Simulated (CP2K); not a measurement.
# C2BrClS (SMILES ClC1=C(Br)S1): a chain of runs

Wanted: energy and forces (MNDO), then energy and forces, then energy and forces, then energy and forces, then energy and forces, then energy and gradient of C2BrClS. 

The results are computed with CP2K 2026.2.

3 further runs of the same task are left out: 2 that didn't finish, 1 set aside as unsound or not needed.

## 1. The molecule

The species is C2BrClS (5 atoms), meant as a singlet with charge 0. As SMILES, `ClC1=C(Br)S1`. One bond was lengthened or shortened from a relaxed shape.

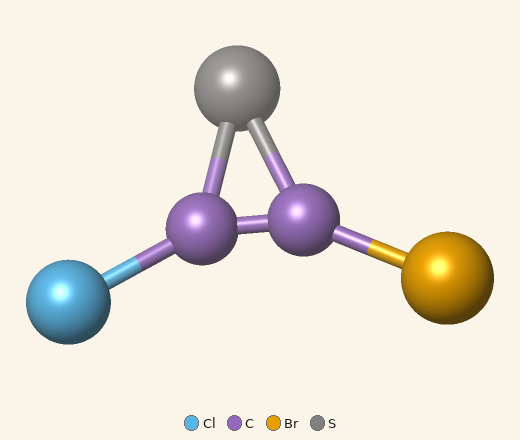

The structure, seen from a chosen angle (chlorine blue, carbon purple, bromine amber, sulfur grey).

## 2. Energy and forces at MNDO (run 1)

Input file run.inp:

```
&global
    project_name run
    run_type ENERGY_FORCE
    print_level MEDIUM
&end global

&force_eval
    method Quickstep
    &dft
        charge 0
        multiplicity 1
        ! Quickstep
        &qs
            method MNDO
            eps_default 1.0E-10
            &se
                &coulomb
                    cutoff [angstrom] 50
                    rc_range [angstrom] 0
                &end coulomb
                &exchange
                    cutoff [angstrom] 50
                    rc_range [angstrom] 0
                &end exchange
            &end se
        &end qs
        &poisson
            periodic NONE
            poisson_solver ANALYTIC
        &end poisson
        &scf
            scf_guess ATOMIC
            eps_scf 1.0E-06
            max_scf 80
            added_mos 4
            &diagonalization
                algorithm STANDARD
            &end diagonalization
            &mixing
                method DIRECT_P_MIXING
                alpha 0.4
            &end mixing
        &end scf
        ! extra output
        &print
            &moments
                periodic F
                reference COM
                max_moment 1
            &end moments
            &mo ON
                energies T
                occupation_numbers T
                ndigits 6
                &each
                    qs_scf 0
                &end each
                add_last NUMERIC
            &end mo
            &hirshfeld OFF
            &end hirshfeld
        &end print
    &end dft
    &subsys
        ! box in angstrom
        &cell
            abc [angstrom] 11.8 12.4 14
            periodic NONE
        &end cell
        &coord
            UNIT bohr
            Cl     1.0357022    -1.3829772     3.9343153
            C      0.3923827    -0.0209230     0.9504151
            C     -0.4635120    -0.0257192    -1.0768982
            Br    -2.2474135    -1.5795465    -3.5904607
            S      1.1877307     3.0086330    -0.4425928
        &end coord
        &topology
            &center_coordinates
            &end center_coordinates
        &end topology
    &end subsys
    ! extra output
    &print
        &forces ON
        &end forces
    &end print
&end force_eval
```

The run is started by

```sh
OMP_NUM_THREADS=1 cp2k.psmp run.inp > run.out
```

Standard output (excerpt; [...] marks lines left out):

```text
CP2K| version string:                                       CP2K version 2026.2
[...]
 GLOBAL| Method name                                                        CP2K
[...]
 GLOBAL| Run type                                                   ENERGY_FORCE
[...]
                             - Atoms:                                          5
[...]
                             - Spherical basis functions:                     20
[...]
 Number of electrons:                                                         28
[...]
     1 P_Mix/Diag. 0.40E+00    0.0     0.71776094       -39.3632444295 -3.94E+01
[...]
    18 DIIS/Diag.  0.10E-06    0.0     0.00000034       -43.4504680518 -1.06E-11
  *** SCF run converged in    18 steps ***
  Core-core repulsion energy [eV]:                           1637.87804515049061
  Core Hamiltonian energy [eV]:                             -1941.84687695310777
  Two-electron integral energy [eV]:                        -1756.75706620529127
  Electronic energy [eV]:                                   -2820.22541005575340
  Total energy [eV]:                                        -1182.34736490526279
  Atomic reference energy [eV]:                              1186.92955022382785
  Heat of formation [kcal/mol]:                               105.66771208542433
[...]
 SE_DIPOLE| Moment [Debye]          0.50048135       0.73408631       0.38570339
 SE_DIPOLE| Derivative [a.u.]       0.00000000       0.00000000       0.00000000
 ENERGY| Total FORCE_EVAL ( QS ) energy [hartree]            -43.450468051825851
 FORCES| Atomic forces [hartree/bohr]
 FORCES|   Atom     x               y               z               |f|
 FORCES|      1 -1.03667127E-02  1.97841679E-02 -4.55767644E-02   5.07555267E-02
 FORCES|      2  1.21804344E-01  7.80602367E-03  2.79575915E-01   3.05057248E-01
 FORCES|      3 -1.08780322E-01  2.92430366E-03 -2.59916017E-01   2.81776589E-01
 FORCES|      4  1.91901904E-02  1.96241631E-02  2.35393871E-02   3.61590090E-02
 FORCES|      5 -2.18475004E-02 -5.01386584E-02  2.37747951E-03   5.47434996E-02
 FORCES| Sum     3.33066907E-16  1.66533454E-16  6.66133815E-16
 FORCES| Total atomic force                                       7.63152157E-16
[...]
```

It took 1.2 s on 1 thread of Intel Xeon Platinum 8375C at 2.90GHz (Ice Lake), shared host; peak memory 0.19 GiB.

## 3. Energy and gradient at MNDO (run 2)

Input file qs.inp:

```
&FORCE_EVAL
  METHOD Quickstep
  &DFT
    # Quickstep
    &QS
      METHOD MNDO
      EPS_DEFAULT 1.0E-10
      &SE
        &COULOMB
          CUTOFF [angstrom] 50
          RC_RANGE [angstrom] 0
        &END COULOMB
        &EXCHANGE
          CUTOFF [angstrom] 50
          RC_RANGE [angstrom] 0
        &END EXCHANGE
      &END SE
    &END QS
    # isolated system
    &POISSON
      PERIODIC NONE
      POISSON_SOLVER ANALYTIC
    &END POISSON
    # self-consistent field
    &SCF
      SCF_GUESS ATOMIC
      EPS_SCF 1.0E-06
      MAX_SCF 80
      ADDED_MOS 4
      &DIAGONALIZATION
        ALGORITHM STANDARD
      &END DIAGONALIZATION
      &MIXING
        METHOD DIRECT_P_MIXING
        ALPHA 0.4
      &END MIXING
    &END SCF
    # extra output
    &PRINT
      &MOMENTS
        PERIODIC F
        REFERENCE COM
        MAX_MOMENT 1
      &END MOMENTS
      &MO ON
        ENERGIES T
        OCCUPATION_NUMBERS T
        NDIGITS 6
        &EACH
          QS_SCF 0
        &END EACH
        ADD_LAST NUMERIC
      &END MO
      &HIRSHFELD OFF
      &END HIRSHFELD
    &END PRINT
  &END DFT
  # atoms, cell and kinds
  &SUBSYS
    &CELL
      ABC 11.8 12.4 14
      PERIODIC NONE
    &END CELL
    &COORD
      UNIT bohr
      Cl     1.0357022    -1.3829772     3.9343153
      C      0.4399358    -0.0206566     1.0630541
      C     -0.4635120    -0.0257192    -1.0768982
      Br    -2.2474135    -1.5795465    -3.5904607
      S      1.1877307     3.0086330    -0.4425928
    &END COORD
    &TOPOLOGY
      &CENTER_COORDINATES
      &END CENTER_COORDINATES
    &END TOPOLOGY
  &END SUBSYS
  &PRINT
    &FORCES ON
    &END FORCES
  &END PRINT
&END FORCE_EVAL
&GLOBAL
  PROJECT_NAME qs
  RUN_TYPE ENERGY_FORCE
  PRINT_LEVEL MEDIUM
&END GLOBAL
```

The run is started by

```sh
OMP_NUM_THREADS=1 cp2k.psmp -i qs.inp > qs.out 2>&1
```

Standard output (excerpt; [...] marks lines left out):

```text
CP2K| version string:                                       CP2K version 2026.2
[...]
 GLOBAL| Method name                                                        CP2K
[...]
 GLOBAL| Run type                                                   ENERGY_FORCE
[...]
                             - Atoms:                                          5
[...]
                             - Spherical basis functions:                     20
[...]
 Number of electrons:                                                         28
[...]
     1 P_Mix/Diag. 0.40E+00    0.0     0.70904337       -39.4343748918 -3.94E+01
[...]
    19 DIIS/Diag.  0.18E-06    0.0     0.00000068       -43.4768527085 -1.46E-12
  *** SCF run converged in    19 steps ***
  Core-core repulsion energy [eV]:                           1633.33958268216543
  Core Hamiltonian energy [eV]:                             -1939.56457552642314
  Two-electron integral energy [eV]:                        -1753.68067016244663
  Electronic energy [eV]:                                   -2816.40491060764634
  Total energy [eV]:                                        -1183.06532792548114
  Atomic reference energy [eV]:                              1186.92955022382785
  Heat of formation [kcal/mol]:                                89.11109020436848
[...]
 SE_DIPOLE| Moment [Debye]          0.45944334       0.83755594       0.17706425
 SE_DIPOLE| Derivative [a.u.]       0.00000000       0.00000000       0.00000000
 ENERGY| Total FORCE_EVAL ( QS ) energy [hartree]            -43.476852708483221
 FORCES| Atomic forces [hartree/bohr]
 FORCES|   Atom     x               y               z               |f|
 FORCES|      1 -3.76362319E-03  7.89119481E-03 -1.71865241E-02   1.92824383E-02
 FORCES|      2  6.07905016E-02  2.48817476E-02  1.16457434E-01   1.33704601E-01
 FORCES|      3 -5.07127200E-02  1.26413620E-02 -1.32632658E-01   1.42558781E-01
 FORCES|      4  2.07964646E-02  1.99355043E-02  2.70080740E-02   3.94886481E-02
 FORCES|      5 -2.71106231E-02 -6.53498087E-02  6.35367408E-03   7.10348686E-02
 FORCES| Sum     3.88578059E-16  3.88578059E-16  5.55111512E-16
 FORCES| Total atomic force                                       7.81111136E-16
[...]
```

Wall time 1.1 s (1 thread of Intel Xeon Platinum 8375C at 2.90GHz (Ice Lake), shared host); peak memory 0.18 GiB.

## 4. Energy and forces at MNDO (run 3)

Input file qs.inp:

```
&global
   project qs
   run_type ENERGY_FORCE
   print_level MEDIUM
&end global

&force_eval
   method Quickstep
   &dft
      # Quickstep
      &qs
         method MNDO
         eps_default 1.0E-10
         &se
            &coulomb
               cutoff [angstrom] 50
               rc_range [angstrom] 0
            &end coulomb
            &exchange
               cutoff [angstrom] 50
               rc_range [angstrom] 0
            &end exchange
         &end se
      &end qs
      &poisson
         periodic NONE
         poisson_solver ANALYTIC
      &end poisson
      # SCF settings
      &scf
         scf_guess ATOMIC
         eps_scf 1.0E-06
         max_scf 80
         added_mos 4
         &diagonalization
            algorithm STANDARD
         &end diagonalization
         &mixing
            method DIRECT_P_MIXING
            alpha 0.4
         &end mixing
      &end scf
      &print
         &moments
            periodic F
            reference COM
            max_moment 1
         &end moments
         &mo ON
            energies T
            occupation_numbers T
            ndigits 6
            &each
               qs_scf 0
            &end each
            add_last NUMERIC
         &end mo
         &hirshfeld OFF
         &end hirshfeld
      &end print
   &end dft
   &subsys
      &cell
         abc 11.8 12.4 14
         periodic NONE
      &end cell
      &coord
         UNIT bohr
         Cl     1.0357022    -1.3829772     3.9343153
         C      0.4874889    -0.0203901     1.1756912
         C     -0.4635120    -0.0257192    -1.0768982
         Br    -2.2474135    -1.5795465    -3.5904607
         S      1.1877307     3.0086330    -0.4425928
      &end coord
      &topology
         &center_coordinates
         &end center_coordinates
      &end topology
   &end subsys
   &print
      &forces ON
      &end forces
   &end print
&end force_eval
```

The run is started by

```sh
OMP_NUM_THREADS=1 cp2k.psmp qs.inp > qs.out
```

Standard output (excerpt; [...] marks lines left out):

```text
CP2K| version string:                                       CP2K version 2026.2
[...]
 GLOBAL| Method name                                                        CP2K
[...]
 GLOBAL| Run type                                                   ENERGY_FORCE
[...]
                             - Atoms:                                          5
[...]
                             - Spherical basis functions:                     20
[...]
 Number of electrons:                                                         28
[...]
     1 P_Mix/Diag. 0.40E+00    0.0     0.69978270       -39.4838109971 -3.95E+01
[...]
    19 DIIS/Diag.  0.17E-06    0.0     0.00000029       -43.4834386655 -2.81E-12
  *** SCF run converged in    19 steps ***
  Core-core repulsion energy [eV]:                           1629.60037999399128
  Core Hamiltonian energy [eV]:                             -1937.35162236800784
  Two-electron integral energy [eV]:                        -1750.98659711408732
  Electronic energy [eV]:                                   -2812.84492092505116
  Total energy [eV]:                                        -1183.24454093106010
  Atomic reference energy [eV]:                              1186.92955022382785
  Heat of formation [kcal/mol]:                                84.97833978967711
[...]
 SE_DIPOLE| Moment [Debye]          0.41605118       0.93242693      -0.02779716
 SE_DIPOLE| Derivative [a.u.]       0.00000000       0.00000000       0.00000000
 ENERGY| Total FORCE_EVAL ( QS ) energy [hartree]            -43.483438665541556
 FORCES| Atomic forces [hartree/bohr]
 FORCES|   Atom     x               y               z               |f|
 FORCES|      1  4.21039623E-03 -9.03718970E-03  1.98363693E-02   2.22008959E-02
 FORCES|      2  1.05005726E-02  4.65848548E-02 -2.61343338E-02   5.44372494E-02
 FORCES|      3 -5.27403794E-03  2.14388793E-02 -3.43487733E-02   4.08323309E-02
 FORCES|      4  2.20796391E-02  2.00723858E-02  2.99084503E-02   4.22483909E-02
 FORCES|      5 -3.15165699E-02 -7.90589301E-02  1.07382875E-02   8.57841444E-02
 FORCES| Sum     0.00000000E+00 -5.55111512E-17  2.22044605E-16
 FORCES| Total atomic force                                       2.28878340E-16
[...]
```

Run time: 1.1 s. Hardware: 1 thread of Intel Xeon Platinum 8375C at 2.90GHz (Ice Lake), shared host; peak memory 0.19 GiB.

[end of part 1 of 2]
